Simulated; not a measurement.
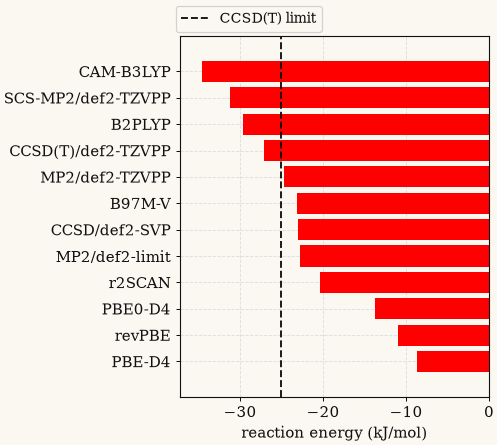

Electronic reaction energy of CH₆SSi (CS[SiH3]) + BH₃O (BO) → BSiH₅O (BO[SiH3]) + CH₄S (CS) (SMILES in brackets) at several levels (functionals in def2-TZVPP unless a basis is named), isolated molecules at PBE0-D4 triple-zeta geometries, minima by their frequencies, no zero-point or thermal terms. The line is frozen-core CCSD(T) at the basis limit (MP2 extrapolated from triple and quadruple zeta, plus CCSD(T) less MP2 in a smaller set). B2PLYP holds a correlation term that converges slowly with the basis, so part of the distance to the limit is basis error. No dispersion term is added to CAM-B3LYP, B2PLYP, r2SCAN and revPBE. The distance of SCS-MP2/def2-TZVPP, CCSD(T)/def2-TZVPP, MP2/def2-TZVPP and CCSD/def2-SVP to the limit includes basis error.

Q: Which level comes closest to the line (CCSD(T) limit), and which misses most?

A: Closest MP2/def2-TZVPP (−24.8 kJ/mol), against −25.1 kJ/mol; farthest PBE-D4 (−8.7 kJ/mol).

Q: Give the values.

A:
| level | kJ/mol | less CCSD(T) limit |
| --- | --- | --- |
| CAM-B3LYP | −34.5 | −9.5 |
| SCS-MP2/def2-TZVPP | −31.2 | −6.2 |
| B2PLYP | −29.6 | −4.5 |
| CCSD(T)/def2-TZVPP | −27.1 | −2.0 |
| MP2/def2-TZVPP | −24.8 | 0.3 |
| B97M-V | −23.1 | 2.0 |
| CCSD/def2-SVP | −23.0 | 2.1 |
| MP2/def2-limit | −22.8 | 2.3 |
| r2SCAN | −20.4 | 4.7 |
| PBE0-D4 | −13.7 | 11.4 |
| revPBE | −11.0 | 14.1 |
| PBE-D4 | −8.7 | 16.4 |
| CCSD(T) limit | −25.1 | 0.0 |
